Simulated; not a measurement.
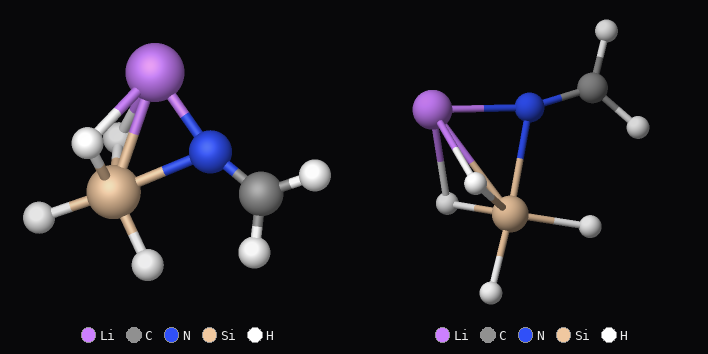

The same structure drawn twice, from different directions.

The geometry was computed by an optimisation with PBE0-D4/def2-TZVP. No frequency run is at hand to confirm it as a minimum.

Q: Give the formula.

A: CH₆LiNSi, 10 atoms: 1 carbon, 6 hydrogen, 1 lithium, 1 nitrogen and 1 silicon.

Q: Count the bonded pairs by element.

A: 4 Si–H, 2 C–H, 2 Li–H, 1 C–N, 1 Li–Si, 1 N–Si, 1 Li–N. Sticks follow a distance rule.

Q: How many atoms are distinct by symmetry?

A: 9: 1 Li, 1 C, 1 N, 1 Si, 1 H, 1 H, 2 H, 1 H, 1 H.

Q: Give the symmetry (Schoenflies symbol).

A: Cs.

The PBE0-D4/def2-TZVP run behind this (10 atoms in its input) took 66 s of wall time on 2 threads of Arm Neoverse V2. The host was shared, so the time is rough. The program was a development build.
